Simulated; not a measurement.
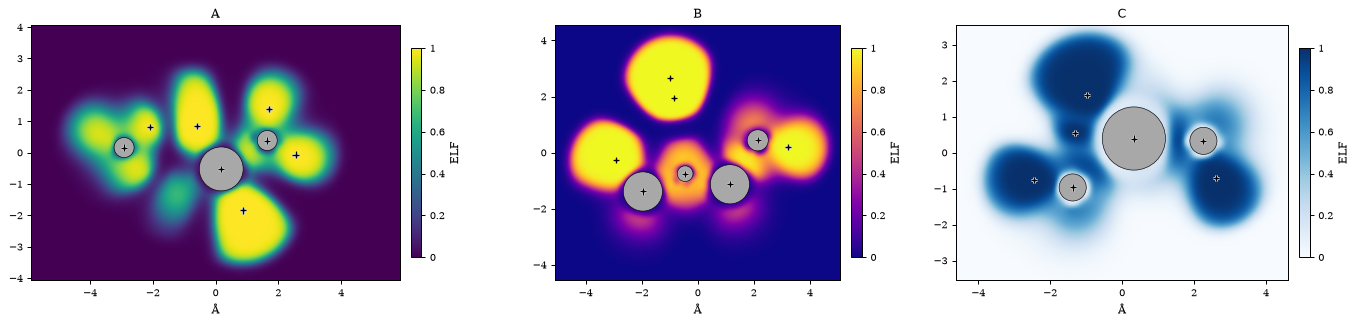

The electron localisation function of 3 systems, each on a plane through atoms (crosses mark nuclei in the plane; grey discs cover the cores).

Theory: RKS PBE0-D4/def2-TZVPP.

System 1: FH₅NSi···NH₄, the plane of atoms H10, N5 and H11. A transition-state structure; geometry: PBE0-D4/def2-TZVP.

```xyz
13

Si   -0.2220    0.1792    0.9769
H     0.9083   -0.3068   -0.0405
H    -1.2339   -0.8574    0.5298
H    -1.0558    1.0792    1.8521
N     0.8726   -0.2264    2.2532
H    -0.5190    0.7258   -1.5345
F    -0.5394    1.4248   -0.3164
H     0.3998   -0.5677   -1.4721
N    -0.2350   -0.1151   -2.1783
H     0.6744   -0.0003    3.2137
H     1.7006   -0.7841    2.1318
H     0.2694    0.1634   -3.0115
H    -1.0200   -0.7144   -2.4043
```

System 2: C₂H₈Zn, the plane of atoms C3, Zn1 and H5. A transition-state structure; geometry: PBE0-D4/def2-TZVP.

```yaml
atoms:
  - { symbol: Zn, position_ang: [-0.2257, -0.0740, -0.4451] }
  - { symbol: C, position_ang: [0.7548, 1.4028, 0.8193] }
  - { symbol: C, position_ang: [-0.7146, -1.9463, -0.4091] }
  - { symbol: H, position_ang: [0.1436, 1.5137, -0.5712] }
  - { symbol: H, position_ang: [-0.3428, 1.3349, -1.5278] }
  - { symbol: H, position_ang: [1.7289, 0.9336, 0.9813] }
  - { symbol: H, position_ang: [0.9349, 2.4700, 0.6534] }
  - { symbol: H, position_ang: [0.1557, 1.3173, 1.7300] }
  - { symbol: H, position_ang: [-0.5285, -2.3843, 0.5728] }
  - { symbol: H, position_ang: [-1.7718, -2.0682, -0.6526] }
  - { symbol: H, position_ang: [-0.1343, -2.4995, -1.1509] }
```

System 3: CH₈OSi₂···H₂, the plane of atoms O7, Si8 and H13. The product side of a reaction path; geometry: PBE0-D4/def2-TZVP.

```xyz
14

Si   -0.4640   -1.0226   -0.6608
H    -0.5693    2.7941    1.4486
H    -0.5472   -2.3473    0.0146
H    -0.0870   -1.2471   -2.0839
C    -2.0819   -0.1217   -0.5431
H    -0.3045    2.1676    1.1402
O     0.7033   -0.1244    0.0660
Si    2.2905   -0.0860    0.4538
H    -2.3644    0.0400    0.4996
H    -2.0240    0.8507   -1.0374
H    -2.8734   -0.7025   -1.0246
H     3.1255   -0.1473   -0.7749
H     2.5589    1.1832    1.1726
H     2.6375   -1.2366    1.3294
```

**Match each panel to its system.**

Panel A is system 1, FH₅NSi···NH₄: the plane holds Si, H and N. Si–N (1.73 Å): the ELF peaks at about 0.90 between the atoms; a polar covalent bond. Panel B is system 3, CH₈OSi₂···H₂: the plane holds Si, H, C and O. O7···H6 (2.72 Å): the ELF dips to about 0 between them; a weak contact between the two molecules. Panel C is system 2, C₂H₈Zn: the plane holds Zn, C and H. C–Zn (1.94 Å): the ELF peaks at about 0.90 in the valence shell of C, 0.7 Å from its nucleus, and is about 0.45 at the midpoint.

Run times: 3 timed runs behind this (PBE0-D4/def2-TZVPP; inputs of 11 to 14 atoms) needed 1.2 to 2.4 s of wall time each, on 8 threads of Arm Neoverse V1 or Arm Neoverse V2. Launch command: `dft run in.yaml --threads 8 --pin off --events-out ev --progress --plain --max-ram 19148MiB`. The hosts were shared, so the times are rough. The program was a development build.
